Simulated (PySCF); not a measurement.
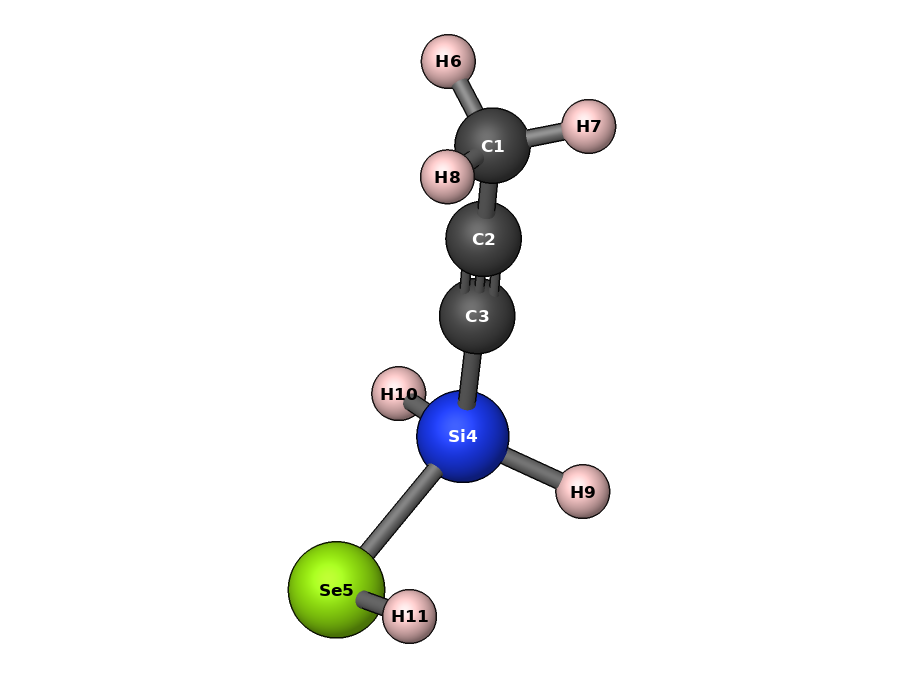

The questions are on isotropic NMR shieldings of the C atoms. The computed structure is the end point of a GFN2-xTB optimisation. No frequency run is at hand to confirm it as a minimum. Properties computed with GIAO PBE0/pcSseg-1 NMR shielding, non-relativistic, gas phase (PySCF 2.14.0).

Give the isotropic NMR shieldings of the C atoms atom by atom.

| atom | σ (ppm) |
| --- | --- |
| C1 | 180.8 |
| C2 | 70.0 |
| C3 | 104.4 |

The geometry is semi-empirical. Around Se, Si such bond lengths and angles can be off by a tenth of an ångström or more and by several degrees, and values that hang on the shape move with them.

Time and hardware: the PBE0/pcSseg-1 NMR shielding run behind this (11 atoms in its input) needed 14 s on one thread of Arm Neoverse V2, with a peak memory of 0.66 GiB. The host was shared with other jobs.
